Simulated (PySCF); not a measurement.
## Run report: W³⁺, atomic calculation

W³⁺, configuration 1s2 2s2 2p6 3s2 3p6 3d10 4s2 4p6 4d10 4f14 5s2 5p6 5d3, multiplicity 4. Computed at this level: unrestricted BHandHLYP, aug-cc-pVQZ-PP with ECP60, scalar-relativistic core potential (PySCF).

The program's output (extracts):
```
damping factor = 0
level_shift factor = 0
DIIS = <class 'pyscf.scf.diis.CDIIS'>
diis_start_cycle = 1
diis_space = 10
diis_damp = 0
SCF conv_tol = 1e-09
SCF conv_tol_grad = None
number electrons alpha = 7  beta = 4
XC functionals = BHANDHLYP
    A. D. Becke.,  J. Chem. Phys. 98, 1372 (1993)
    Defined through Gaussian implementation.
cycle= 1 E= -65.3829365400472  delta_E= -0.00393  |g|= 0.0152  |ddm|= 0.0484
cycle= 2 E= -65.383002039671  delta_E= -6.55e-05  |g|= 0.00244  |ddm|= 0.00869
cycle= 3 E= -65.3830036601045  delta_E= -1.62e-06  |g|= 0.00053  |ddm|= 0.00184
cycle= 4 E= -65.3830037352961  delta_E= -7.52e-08  |g|= 2.31e-05  |ddm|= 0.000358
cycle= 5 E= -65.3830037354929  delta_E= -1.97e-10  |g|= 1.05e-06  |ddm|= 2.16e-05
converged SCF energy = -65.3830037354929  <S^2> = 3.7518153  2S+1 = 4.0009076
```

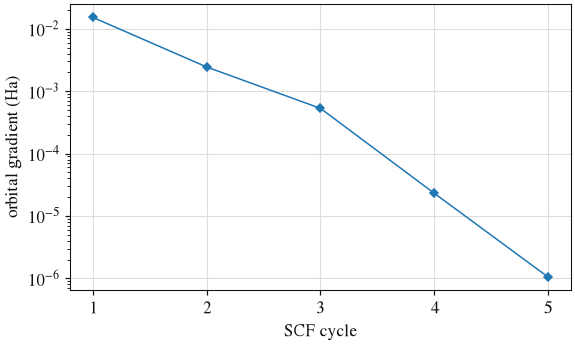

*Convergence: orbital gradient against the SCF cycle.*

The residual falls at every step. It goes from 0.015 to 1.1×10⁻⁶ in 5 steps.

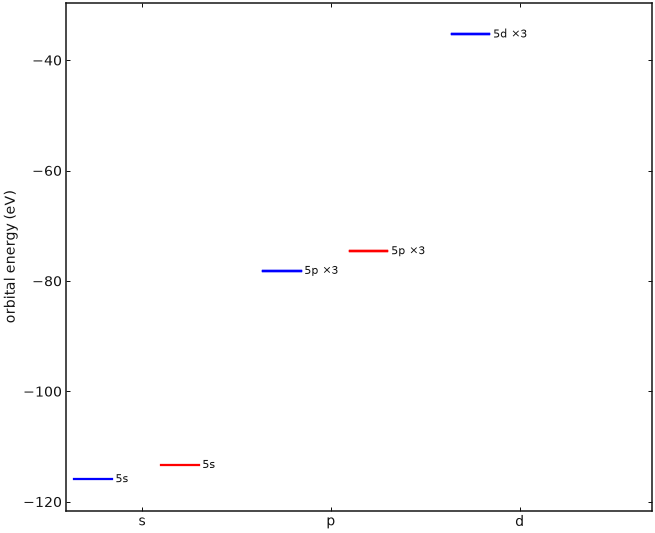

*Orbital energies of the mean field, from the top down to −116.0 eV, by angular momentum, α spin at the left of each column and β at the right; ×n counts the orbitals under one label.*

The highest filled orbital is 5d α at −35.3 eV, the lowest empty one d α at −28.0 eV.

The input:
```python
from pyscf import gto, scf, dft, mp, cc
mol = gto.M(atom="W 0 0 0", charge=3, spin=3, symmetry="D2h",
            basis="aug-cc-pVQZ-PP",
            ecp="aug-cc-pVQZ-PP")
mf = dft.UKS(mol, xc="BHANDHLYP")
mf.irrep_nelec = {'Ag': (1, 1), 'B1g': (1, 0), 'B2g': (1, 0), 'B3g': (1, 0), 'B1u': (1, 1), 'B2u': (1, 1), 'B3u': (1, 1)}
mf.kernel()
```

The script is an equivalent of what the driver set up; the driver started from orbitals of its own, so the log can be shorter than this script's would be, and it computed the properties (radii, ⟨L²⟩, response) afterwards. It held the occupations shell by shell, which the script's counts by irreducible representation don't always enforce.

Summary:

- outcome: converged
- total energy (valence electrons, under a core potential): −65.383004 hartree
- ⟨S²⟩: 3.752
- ⟨L²⟩: 12.02
- SCF iterations: 5
- hardware: 1 CPU thread, shared host
- CPU time: 5.2 s (integrals apart)
